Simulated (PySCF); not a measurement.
System: C8H4N2Se (SMILES N#C[Se]c1ccc(C#N)cc1).

Input file:

```
{"job": {"kind": "hnmr", "xc": "PBE0", "basis": {"default": "pcJ-1", "Se": "dyall-v2z"}, "rel": "so"}, "charge": 0, "multiplicity": 1}
N      4.233201     0.658451     0.933618
C      3.638599    -0.194674     0.415292
Se     2.737289    -1.555519    -0.404123
C      0.978109    -0.807463    -0.309217
C      0.697970     0.431072     0.269884
C     -0.611976     0.893273     0.291351
C     -1.645397     0.124596    -0.262719
C     -2.992987     0.605371    -0.240001
N     -4.085061     0.993895    -0.222927
C     -1.351601    -1.119021    -0.841029
C     -0.044126    -1.583972    -0.864211
H      1.494735     1.038237     0.704133
H     -0.839363     1.860847     0.742066
H     -2.154101    -1.719302    -1.272717
H      0.172303    -2.554523    -1.318252
```

Launched as:

```sh
OMP_NUM_THREADS=1 python heavy_run.py task.json out
```

Geometry: PBE0-D3(BJ)/def2-SVP.

These are results of PySCF 2.14.0, PBE0/pcJ-1 Se:dyall-v2z, SCF density, gas phase, X2C, not measurements.

### What can the converged electron density and electron localisation function tell about the bonding?

C–N (1.16 Å): ρ is about 3.5 e/Å³ halfway; the ELF peaks at about 0.85 between the atoms (a short, multiple covalent bond).
C–C (1.39 Å): ρ at the midpoint is about 2.1 e/Å³; the ELF peaks at about 0.95 between the atoms: a covalent bond.
C–Se (1.83 Å): the density is about 1.1 e/Å³ at the midpoint; the ELF peaks at about 0.90 between the atoms, as expected for a covalent bond.
C–H (1.09 Å): ρ at the midpoint is about 2 e/Å³; the ELF climbs to about 1 towards the hydrogen, as it does in any bond to H; an ordinary covalent bond to hydrogen.

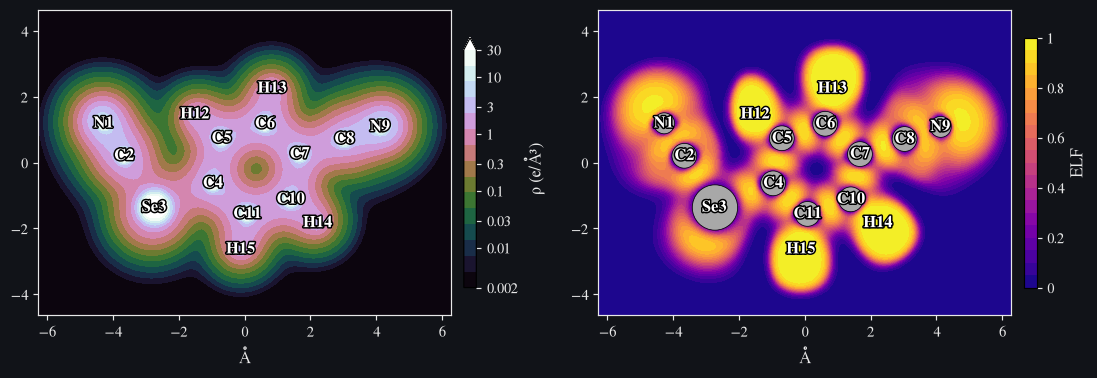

Computed electron density and electron localisation function on the molecular plane, in this order. Grey discs cover the atomic cores in the ELF map. 

Cost: the PBE0/pcJ-1 Se:dyall-v2z NMR shielding run behind this (15 atoms in its input) took 6.5 min of wall time on one thread of Intel Xeon 6975P-C, with a peak memory of 2.6 GiB. The host was shared with other jobs.
